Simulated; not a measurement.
# BiSb: crystal structure

BiSb, cubic, space group F4̄3m (No. 216), with a = 7.142 Å. Cell and atoms were relaxed with PBE.

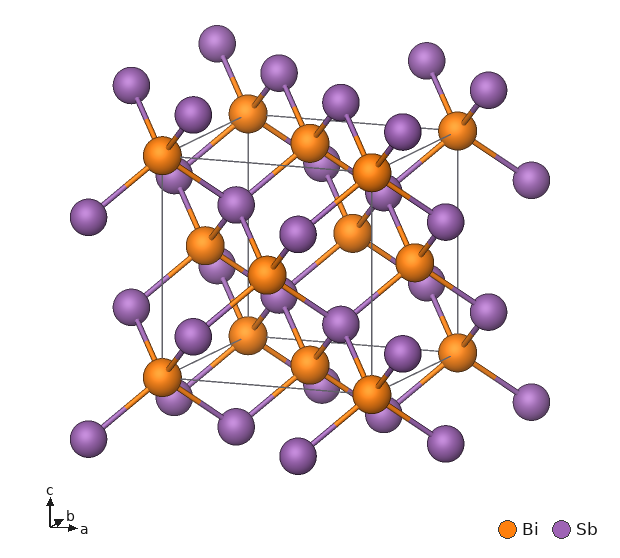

Thin lines mark the conventional cell. Atoms beyond the cell are drawn where they complete the neighbours of those inside.

**How many Sb atoms surround each Bi, and how are they arranged?** Four Sb, at the corners of a regular tetrahedron, 3.09 Å away.

**And seen from Sb: to which atoms is it bound?** To four Bi.

**Which formula do these two numbers give?** Each Bi has 4 bonds to Sb and each Sb has 4 to Bi, so there is 4/4 = 1 Sb for each Bi: BiSb.

The structure was constructed for the calculation and doesn't come from an experiment.

Run time: 8.3 s on 4 threads of Arm Neoverse V2, shared host (cell relaxation, PBE, BiSb, 2 atoms, k-mesh 10×10×10, cutoff 420 eV).
